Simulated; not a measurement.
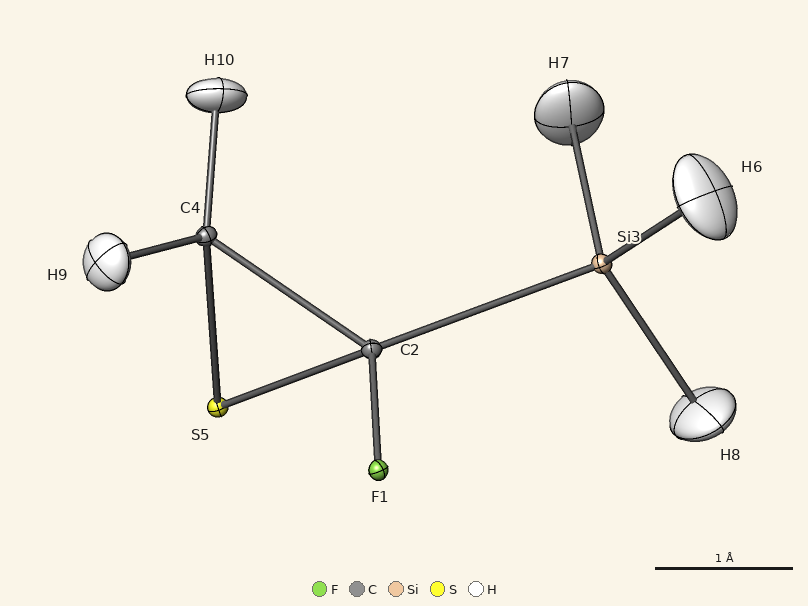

Displacement ellipsoids at the 50 % level, from the internal vibrations of the free molecule (harmonic, no overall translation or rotation; no half-axis is drawn under 0.075 Å). Vibrations computed with RKS PBE0-D4/def2-TZVP. Temperature: 0 K (zero-point motion alone).

Give the displacement parameters, one line for each set of equivalent atoms.

```csv
atom,U_eq (Å²),rms amplitudes (Å)
F1,0.0015,"0.029, 0.039, 0.045"
C2,0.0019,"0.036, 0.043, 0.050"
Si3,0.00077,"0.019, 0.025, 0.036"
C4,0.0019,"0.037, 0.040, 0.053"
S5,0.00079,"0.016, 0.025, 0.038"
H6,0.0275,"0.091, 0.164, 0.218"
H7,0.0273,"0.088, 0.166, 0.217"
H8,0.0289,"0.087, 0.165, 0.228"
H9,0.0149,"0.084, 0.136, 0.138"
H10,0.0149,"0.081, 0.130, 0.146"
```

Timing: the PBE0-D4/def2-TZVP vibrational analysis behind this (10 atoms in its input) took 2.3 min of wall time on 4 threads (processor not recorded). The program was a development build.
